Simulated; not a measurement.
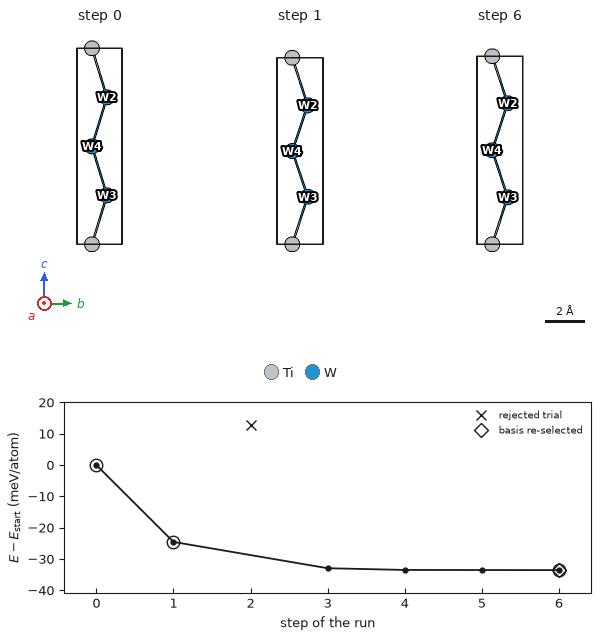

Frames of a relaxation of a crystal of TiW$_{3}$ (a generated structure, set up in P-6m2), marked on the history of the run. Style: ball-and-stick. Shown: the cell of the calculation, along the a axis.

Method: DFT PBE, scalar-relativistic, plane waves, PAW. (plane-wave cutoff 420 eV; k-point mesh 18 × 18 × 6; occupations gaussian; smearing width 0.1 eV; no spin polarisation; cell and atoms relaxed; force threshold 0.01 eV/Å; at most 80 steps)

### What happens along the run?

After 4 accepted moves (6 points after the start) the energy has fallen by 33.5 meV per atom. Largest force component: 0.22 eV/Å at the start, 0.00084 eV/Å at the end. Pressure: 2.31 GPa at the start and 0.02 GPa at the end. The line search rejected the trial step at point 2 of the run, counted from 0. The SCF was repeated once at an unchanged geometry on a basis and grid sized afresh for the cell, which shifted the energy by less than 0.05 meV per atom at most. No atom moves by more than 0.005 Å relative to the cell. Cell: a = b 2.727 → 2.785 Å (+2.1 %), c 10.286 → 9.870 Å (−4.0 %). Volume +0.1 %. Near-neighbour distances that change, for instance: W–W 3.015 → 2.945 Å, Ti–W 3.015 → 2.946 Å, W–W 2.727 → 2.785 Å, Ti–Ti 2.727 → 2.785 Å. The space group stays P-6m2 (No. 187). Energy changes below include the shifts from bases selected anew. From step 0 to 1: W atoms move most (0.05 Å), volume −0.3 %, energy −24.5 meV per atom. From step 1 to 6: W atoms move most (0.05 Å), volume +0.3 %, energy −9.0 meV per atom.

```csv
step,"E − E(0), meV/atom","largest force component, eV/Å","pressure, GPa","volume, Å³/atom",note
0,0.00,0.2227,2.31,16.563,
1,-24.53,0.6513,1.35,16.517,
2,12.85,1.2424,7.18,16.025,rejected
3,-32.93,0.0003,-1.28,16.658,
4,-33.48,0.0061,-0.15,16.583,
5,-33.51,0.0008,0.02,16.574,
6,-33.52,0.0008,0.02,16.574,"same geometry, new basis"
```

Time and hardware: the PBE cell relaxation behind this (4 atoms in its input) took 3.4 min of wall time on one thread of Intel Xeon at 2.7 GHz, with a peak memory of 0.56 GiB. Command: `dft run input.yaml --threads 1 --pin off --max-ram 2560MiB --backend cpu --events-out ev --progress --plain --runs-dir out`. The host was shared with other jobs. The program was a development build.
